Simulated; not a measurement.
# IrCl₃ monolayer from above and from the side

IrCl₃ monolayer; a = 6.065 Å in the plane. The picture shows the structure after relaxing cell and atoms with PBE with D3(BJ) dispersion.

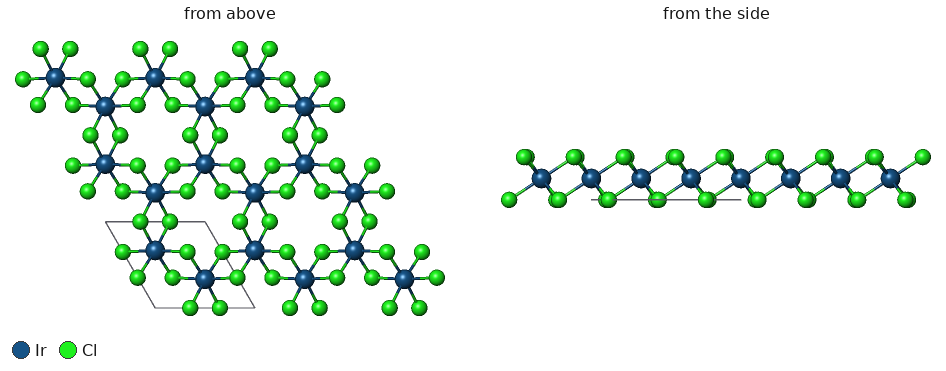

From bottom to top the planes hold Cl, Ir, Cl, and the layer measures 2.60 Å from the lowest to the highest nuclei. Each Ir has six Cl neighbours, 2.36 Å away, at the corners of an octahedron. Seen from above, the upper and lower neighbours of Ir show at different places, turned by about 60°, which tells the octahedron from a prism.

Cost of the run (cell relaxation, PBE-D3(BJ), IrCl3, 8 atoms, k-mesh 6×6×1, cutoff 420 eV): 30 s of wall time on 4 threads of Intel Xeon Platinum 8488C (Sapphire Rapids), shared host.
